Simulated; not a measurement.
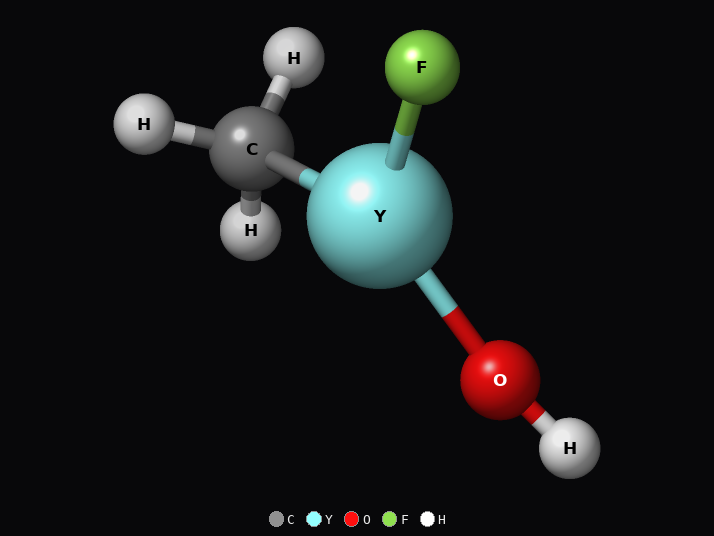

The picture comes from a calculation with the program.

Charge 0, singlet. Geometry: relaxed with PBE0-D4/def2-TZVP with one coordinate held away from its value at the minimum.

Identify the structure.

It has 8 atoms: 1 carbon, 4 hydrogen, 1 fluorine, 1 oxygen and 1 yttrium (CH₄FOY). Its SMILES string is `[CH3][Y]([OH])[F]`. Coordination, clear cases only: 1 C tetrahedral.

The run behind this (8 atoms in its input) took 13 s of wall time on 4 threads (processor not recorded). The program was a development build.
